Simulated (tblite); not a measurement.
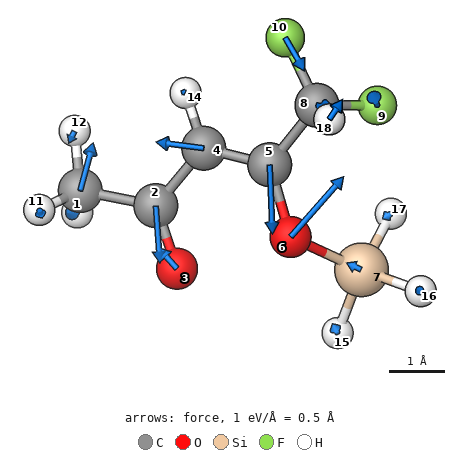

Starting geometry of C₅H₈F₂O₂Si with the computed forces as blue arrows. The picture is a ball-and-stick view, seen at a tilt.

The calculation used GFN2-xTB geometry optimisation, gas phase (tblite 0.8.0). 

Is this structure relaxed? If not, where do the atoms go?

It isn't relaxed: the largest force vector, on an O atom, is 3.03 eV/Å. The final displacements have little in common with the starting forces (cosine between the two patterns 0.24). After 170 geometry steps the energy has fallen by 27.2 kcal/mol. An H atom moves most after the best rigid fit: 1.70 Å. Largest moves by element: H 1.70 Å, F 1.66 Å, O 0.90 Å, Si 0.57 Å, C 0.50 Å. Some distances before and after: O–Si 3.408 → 2.429 Å, C–O 1.390 → 1.299 Å, O–Si 1.724 → 1.682 Å, C–C 1.488 → 1.527 Å. Bond angles that change, for instance: O–Si–H 109.7° → 92.5°, H–Si–H 109.6° → 122.5°, C–O–Si 124.3° → 136.6°. Among other motions, groups turn about C–O by about 110°, O–Si by about 55°, C–C by about 50°. Cost: 1.6 s on 1 thread of Arm Neoverse V1 (shared host).
